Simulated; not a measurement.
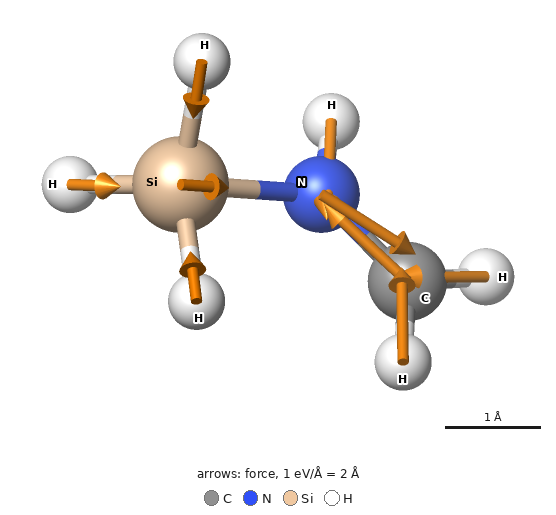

Starting geometry of CH$_{6}$NSi (charge +1) with the computed forces as orange arrows. The picture is a ball-and-stick view, seen from a free direction.

Level of theory: RKS PBE0-D4/def2-TZVP. (force threshold 0.005 eV/Å; at most 200 steps)

What follows when this structure is relaxed?

It isn't relaxed: the largest force vector, on an H atom, is 0.67 eV/Å. The final displacements follow the starting forces only in part (cosine between the two patterns 0.60). The energy falls by 4.71 kJ/mol in 6 geometry steps. Largest force component: 0.55 eV/Å at the start, 0.0033 eV/Å at the end. The largest moves after the best rigid fit, 0.048 Å, are those of H atoms. By element the largest moves are H 0.048 Å, Si 0.031 Å, C 0.029 Å, N 0.008 Å. Among the contacts that change: N–Si 1.891 → 1.855 Å, C–H 1.106 → 1.087 Å, H–Si 1.492 → 1.473 Å, C–N 1.289 → 1.272 Å.

Run time: the PBE0-D4/def2-TZVP run behind this (9 atoms in its input) took 24 s (wall time) on 2 threads of Intel Xeon Platinum 8259CL. The command was `dft run in.yaml --threads 2 --pin off --events-out ev --progress --plain --max-ram 4352MiB`. The host was shared, and the program was a development build.
